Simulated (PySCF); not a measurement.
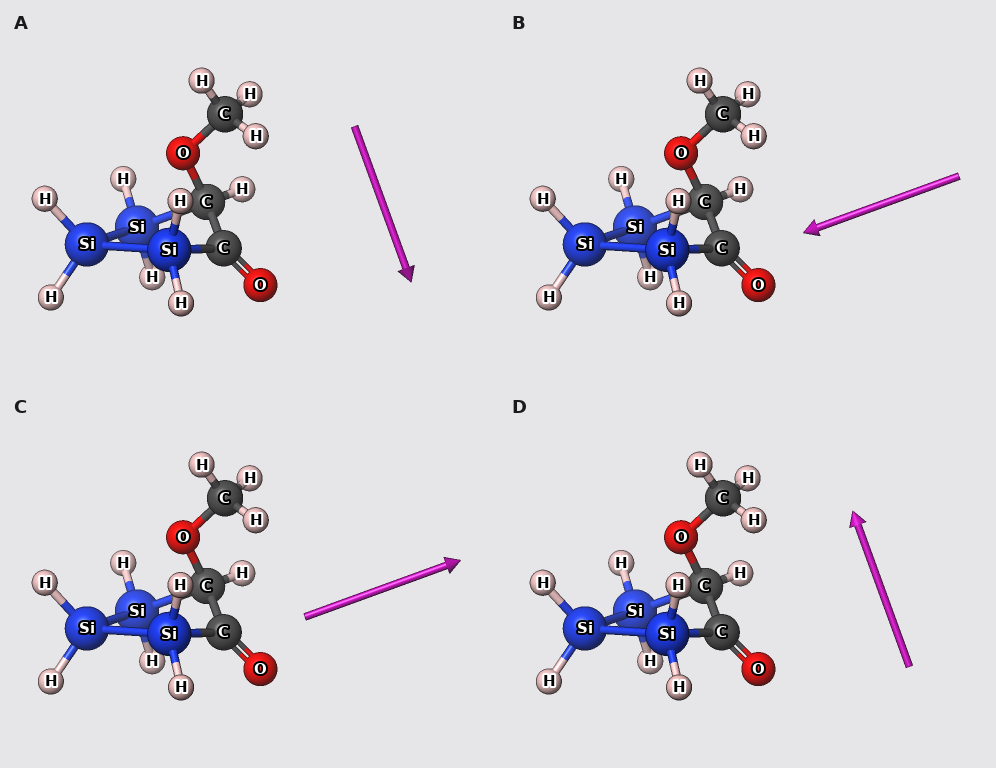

The same molecule four times, each with an arrow. The geometry was computed by an optimisation with GFN2-xTB. No frequency run is at hand to confirm it as a minimum. Level of theory: PBE0/pcSseg-1, gas phase (PySCF 2.14.0).

**Which arrow points along the dipole moment, from the negative to the positive end?**

D. The dipole moment is 2.66 D.

The geometry is semi-empirical. Around Si such bond lengths and angles can be off by a tenth of an ångström or more and by several degrees, and values that hang on the shape move with them.

Timing: the PBE0/pcSseg-1 NMR shielding run behind this (18 atoms in its input) took 41 s of wall time on one thread of Arm Neoverse V1, with a peak memory of 0.95 GiB. The host was shared with other jobs, which can slow a run.
